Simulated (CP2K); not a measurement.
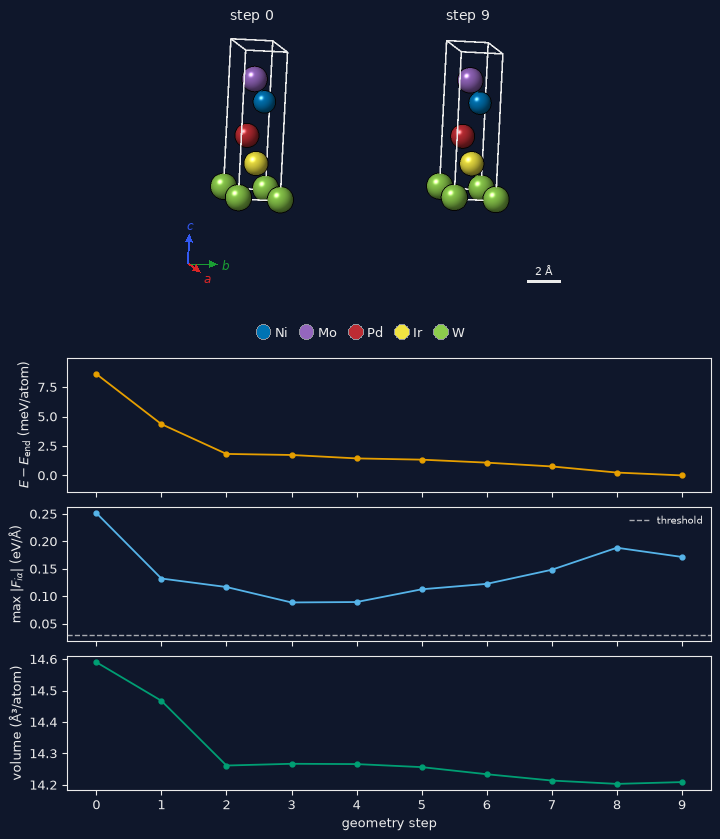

First and last geometry of a relaxation of crystalline NiMoIrPdW (a generated structure, set up in I4mm), with the history of the run. A spheres-only model of the cell of the calculation, seen slightly off an axis.

The run lets cell and atoms move.

Method: Kohn-Sham DFT of a periodic cell, PBE with D3(BJ), GTH-PBE with UZH-DZVP basis (short-range sets on d metals) in CP2K. (k-point mesh 8 × 8 × 8; occupations fermi-dirac; smearing width 0.05 eV; target pressure 0 GPa; optimiser BFGS; collinear spin)

**Did the run converge, and what did it change?**

The run was cut off at its time limit before the relaxation converged, so the last structure is only a point on the way. The largest moves relative to the cell, 0.013 Å, are those of Pd and W atoms. Largest moves by element: W 0.013 Å, Pd 0.013 Å, Ni 0.011 Å, Ir 0.007 Å, Mo 0.003 Å. The drawn cell changes as follows: a = b 2.740 → 2.720 Å (−0.7 %), c 9.908 → 9.796 Å (−1.1 %); the volume changes by −2.6 %. Among the contacts that change: Ir–Pd 2.833 → 2.789 Å, Ir–W 2.693 → 2.663 Å, Ni–Pd 2.669 → 2.644 Å, Mo–W 2.937 → 2.913 Å. Within 0.06 Å the space group is I4mm at the start and I4mm at the end; at a tighter tolerance small leftover displacements or strains of the cell lower it. The energy falls by 8.6 meV per atom in 9 geometry steps. Largest force component: 0.25 eV/Å at the start, 0.17 eV/Å at the end. The pressure goes from −6.87 to 0.06 GPa.

```
step  E − E(0), meV/atom  largest force component, eV/Å  pressure, GPa  volume, Å³/atom
   0                0.00                         0.2516          -6.87           14.590
   1               -4.26                         0.1323          -4.68           14.467
   2               -6.79                         0.1168          -0.75           14.261
   3               -6.88                         0.0888          -0.89           14.267
   4               -7.17                         0.0895          -1.03           14.266
   5               -7.27                         0.1127          -0.89           14.256
   6               -7.53                         0.1226          -0.51           14.234
   7               -7.85                         0.1483          -0.13           14.214
   8               -8.37                         0.1884           0.10           14.203
   9               -8.61                         0.1716           0.06           14.209
```

Timing: the PBE+D3(BJ) cell relaxation behind this (5 atoms in its input) was stopped at its time limit after 70 min of wall time on 6 threads of Intel Xeon Platinum 8375C (Ice Lake). Command: `OMP_NUM_THREADS=6 cp2k.psmp -i nimoirpdw_vcrelax.inp -o nimoirpdw_vcrelax.out`. The host was shared, so the time is rough.
